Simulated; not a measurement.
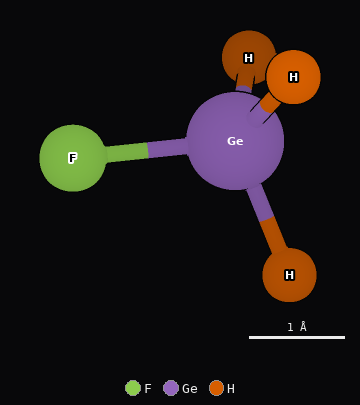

The input geometry (ball-and-stick view, seen at a tilt). Sticks mark near contacts. Bond lengths as drawn: F–Ge 1.74 Å and Ge–H 1.54 Å.

**Run report: GeH3F, frequency calculation**

System: GeH3F.
Method: MP2/6-31G*, RHF.

The geometry was optimised with MP2/6-31G*.

**The input**
```yaml
crystal:
  periodic: [false, false, false]
  atoms:
    - {symbol: F, position_ang: [-1.057391, 0.479422, 1.174234]}
    - {symbol: Ge, position_ang: [0.059107, -0.037475, -0.062662]}
    - {symbol: H, position_ang: [1.336888, -0.514770, 0.650344]}
    - {symbol: H, position_ang: [-0.620308, -1.180161, -0.838277]}
    - {symbol: H, position_ang: [0.331704, 1.179284, -0.964938]}
basis:
  gaussian: {orbitals: "6-31G*"}
correlation: {method: mp2}
phonons: {temperatures: {t_min: 298.15, t_max: 298.15, t_step: 1}}
```

Run on 1 thread of Arm Neoverse V2, 24 GiB of memory available, shared host.

Launch command:
```bash
dft run job.yaml --threads 1 --pin off --max-ram 3480MiB --events-out events.jsonl --progress --plain --runs-dir runs
```

**What the program printed**
```
Functional definition: HF
  name "HF"
  exchange = exact_x
  correlation = 0
these checks for a lower state are left out or cut short: cluster_reference
591 factors; integrals over basis functions are off by at most 3.2e-4 eV
mean field evaluation 1: about -59218.0355 eV, gradient 2.7e1 eV
mean field evaluation 2: about -59218.0576 eV, gradient 2.7e1 eV
mean field evaluation 4: about -59219.5300 eV, gradient 1.5e0 eV
mean field evaluation 8: about -59219.5414 eV, gradient 1.3e-1 eV
mean field -59219.54144254 eV, -2176.2780075666 hartree, gradient 6.3e-6 eV, S^2 0.000000; 0 other end points of the search recorded, 0 dependent functions left out
10 core orbitals not correlated: weight in the atoms' cores, before any rotation towards them, 1.000 or more for the frozen orbitals, at most 0.000 for the correlated occupied ones
reference -59219.54144254 eV, -2176.2780075666 hartree; 12, 12 occupied and 34, 34 virtual orbitals, 591 factors
second order -11.64749238 eV of doubles, -0.00000000 eV of singles
the calculation of the forces begins
these checks for a lower state are left out or cut short: starts, cluster_reference, orbital_swaps, neighbouring_geometries, increment
591 factors; integrals over basis functions are off by at most 3.2e-4 eV
mean field evaluation 16: about -59219.5114 eV, gradient 3.3e-1 eV
mean field -59219.54305458 eV, -2176.2780668079 hartree, gradient 2.2e-6 eV, S^2 0.000000; 0 other end points of the search recorded, 0 dependent functions left out
[... from here on the field's lines of each further geometry are left out, up to the last ...]
10 core orbitals not correlated: weight in the atoms' cores, before any rotation towards them, 1.000 or more for the frozen orbitals, at most 0.000 for the correlated occupied ones
reference -59219.54156579 eV, -2176.2780120960 hartree; 12, 12 occupied and 34, 34 virtual orbitals, 591 factors
second order -11.64734586 eV of doubles, -0.00000000 eV of singles
the calculation of the forces begins
these checks for a lower state are left out or cut short: starts, cluster_reference, orbital_swaps, neighbouring_geometries, increment
591 factors; integrals over basis functions are off by at most 3.3e-4 eV
mean field evaluation 160: about -59219.5413 eV, gradient 4.5e-6 eV
mean field -59219.54127136 eV, -2176.2780012756 hartree, gradient 2.0e-6 eV, S^2 0.000000; 0 other end points of the search recorded, 0 dependent functions left out
10 core orbitals not correlated: weight in the atoms' cores, before any rotation towards them, 1.000 or more for the frozen orbitals, at most 0.000 for the correlated occupied ones
reference -59219.54127136 eV, -2176.2780012756 hartree; 12, 12 occupied and 34, 34 virtual orbitals, 591 factors
second order -11.64764141 eV of doubles, -0.00000000 eV of singles
the calculation of the forces begins
Total energy: -59231.18893493 eV, -2176.7060450168 hartree
Atom 0 at    -1.057391     0.479422     1.174234 Å, force     0.000095    -0.000046    -0.000104 eV/Å
Atom 1 at     0.059107    -0.037475    -0.062662 Å, force    -0.000337     0.000162     0.000371 eV/Å
Atom 2 at     1.336888    -0.514770     0.650344 Å, force     0.000326    -0.000124     0.000168 eV/Å
Atom 3 at    -0.620308    -1.180161    -0.838277 Å, force    -0.000160    -0.000289    -0.000201 eV/Å
Atom 4 at     0.331704     1.179284    -0.964938 Å, force     0.000077     0.000298    -0.000235 eV/Å
Dipole moment:     0.282840    -0.130945    -0.313340 e Å
Vibrations: 662.90 662.90 725.48 893.63 893.63 916.92 2198.25 2204.92 2204.92 cm⁻¹, zero-point energy 0.704449 eV
Checks for a lower state left out: cluster_reference
```

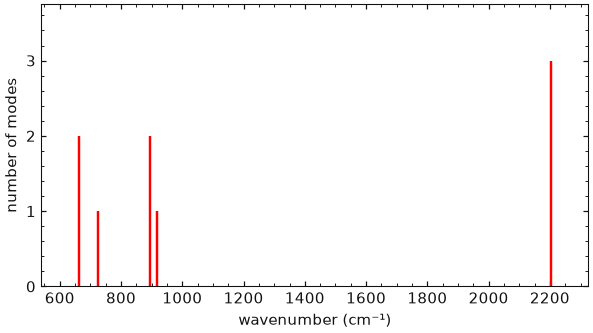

Harmonic vibrational wavenumbers from the force constants; neighbouring modes closer than 7 cm⁻¹ are counted in one stick. 9 modes from 663 to 2205 cm⁻¹, none imaginary.

**Summary**

| quantity | value |
| --- | --- |
| outcome | converged |
| total energy | −2176.706045 hartree |
| SCF energy | −2176.278008 hartree |
| MP2 energy | −2176.706045 hartree |
| correlation energy | −0.428037 hartree |
| basis functions | 56 |
| largest force | 0.001 eV/Å |
| SCF solution under orbital rotations | stable |
| zero-point energy | 0.025888 hartree |
| wavenumbers, lowest and highest | 663 and 2205 cm⁻¹ |
| wall time | 19 s |
| peak memory | 0.11 GiB |
